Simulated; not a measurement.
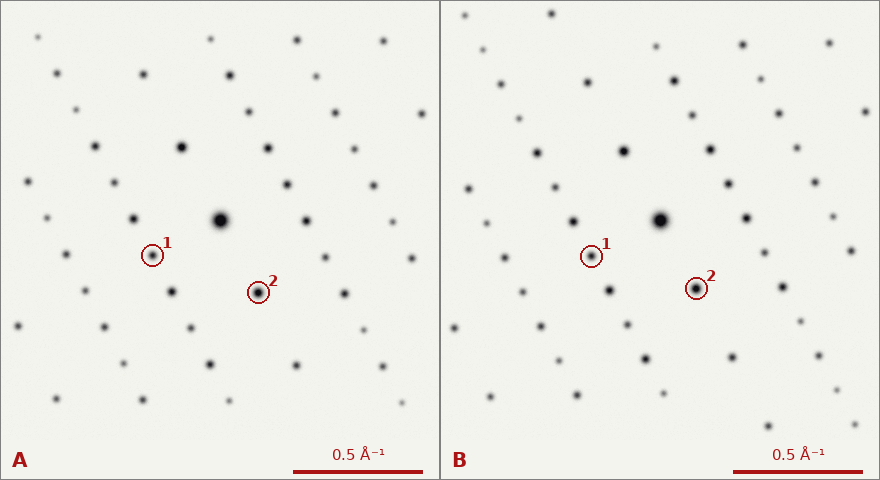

Kinematic electron diffraction patterns (120 kV, B = 0.5 Å², same scale) along [110] of the run's own cell, for the start and the end of one relaxation of BPb with the program, DFT PBE, scalar-relativistic, plane waves, PAW. k mesh 12×12×8. The start is a generated model structure, and the relaxation ends in the nearest stationary point of its symmetry, not necessarily the ground state. Spot 1 is -1 1 0 and spot 2 is 0 0 2 in both.

Start structure:

```
CELL_PARAMETERS angstrom
3.89735 0.00000 0.00000
-1.94867 3.37520 0.00000
0.00000 0.00000 6.24147
ATOMIC_POSITIONS crystal
B 0.33333 0.66667 0.00000
B 0.66667 0.33333 0.50000
Pb 0.33333 0.66667 0.38210
Pb 0.66667 0.33333 0.88210
```

### Which pattern belongs to the start structure, and which to the relaxed one?

A is the start: its cell gives d(1) = 3.375 Å, d(2) = 3.121 Å and an angle of 90.0°. B is the relaxed structure, with d(1) = 3.313 Å (-1.8 %), d(2) = 3.304 Å (+5.9 %) and 90.0°.

### Summarise the relaxation behind the change.

The volume changed by +2.0 % to 20.94 Å³ an atom; with the mean shift removed, the atoms moved by up to 0.09 Å relative to the cell; the space group stayed P6_3mc (No. 186); the free energy fell by 22 meV an atom. Relaxed cell: a = 3.826 Å, b = 3.826 Å, c = 6.608 Å, α = 90.00°, β = 90.00°, γ = 120.00°.

Cost: the PBE cell relaxation behind this (4 atoms in its input) took 1.8 min (wall time) on one thread of Arm Neoverse V2, with a peak memory of 0.42 GiB. Command: `dft run input.yaml --threads 1 --pin off --max-ram 2560MiB --backend cpu --events-out ev --progress --plain --runs-dir out`. The host was shared, and the program was a development build.
